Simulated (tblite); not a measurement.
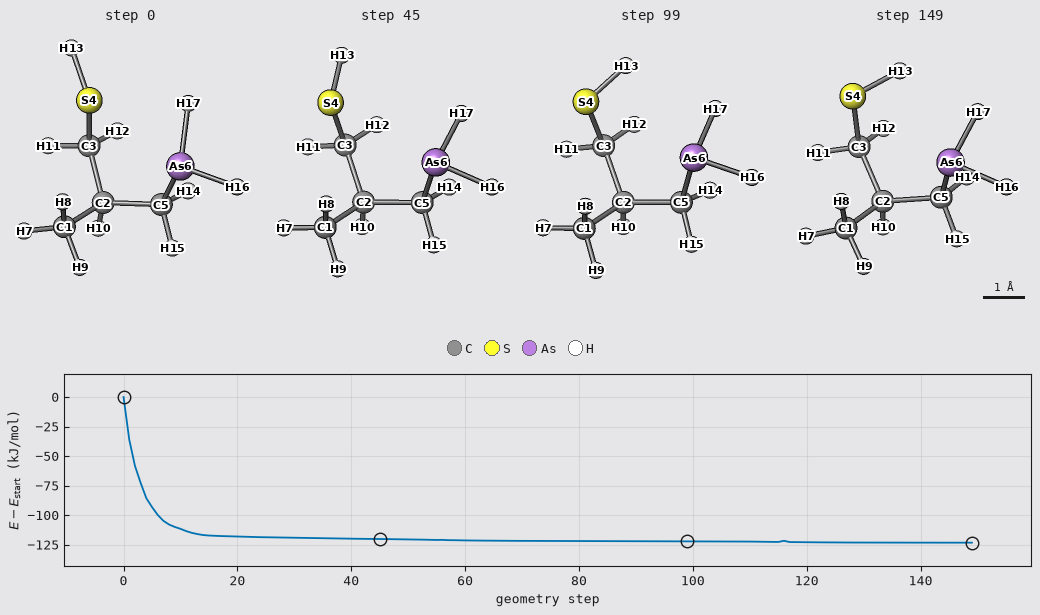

Frames of a relaxation of C4H11AsS, marked on the history of the run. The picture is a ball-and-stick view, seen at a tilt.

Computed with GFN2-xTB geometry optimisation, gas phase (tblite 0.8.0). 

Describe the path.

Answer. After 149 geometry steps the energy has fallen by 123.2 kJ/mol. The largest move after the best rigid fit is that of H13, 1.32 Å. Largest moves by element: H 1.32 Å, S 0.45 Å, As 0.34 Å, C 0.26 Å. Among the contacts that change: S4–As6 2.950 → 3.226 Å, S4–H13 1.416 → 1.331 Å, As6–H17 1.582 → 1.505 Å, C5–As6 1.935 → 1.999 Å. Among the angles between lasting bonds that change: C5–As6–H16 110.0° → 92.4°, H16–As6–H17 105.2° → 88.1°, C5–As6–H17 111.2° → 95.9°. Among other motions, groups turn about C3–S4 by about 90°. Cost: 0.84 s on 1 thread of Arm Neoverse V2, on a shared host. From step 0 to 45: S and H atoms move most (0.47 Å), energy −120.1 kJ/mol. From step 45 to 99: H13 moves most (0.75 Å), energy −1.92 kJ/mol. From step 99 to 149: H13 moves most (0.42 Å), energy −1.19 kJ/mol.

```tsv
step	E − E(0), kJ/mol
0	0.00
1	-36.02
2	-58.21
3	-72.61
4	-85.60
5	-93.11
6	-99.76
7	-104.77
8	-107.91
9	-109.93
10	-111.54
17	-117.62
25	-118.65
32	-119.22
39	-119.80
47	-120.27
54	-120.89
61	-121.42
69	-121.70
76	-121.77
83	-121.84
90	-121.90
98	-122.04
105	-122.17
112	-122.42
120	-122.87
127	-123.12
134	-123.19
142	-123.23
149	-123.25
```
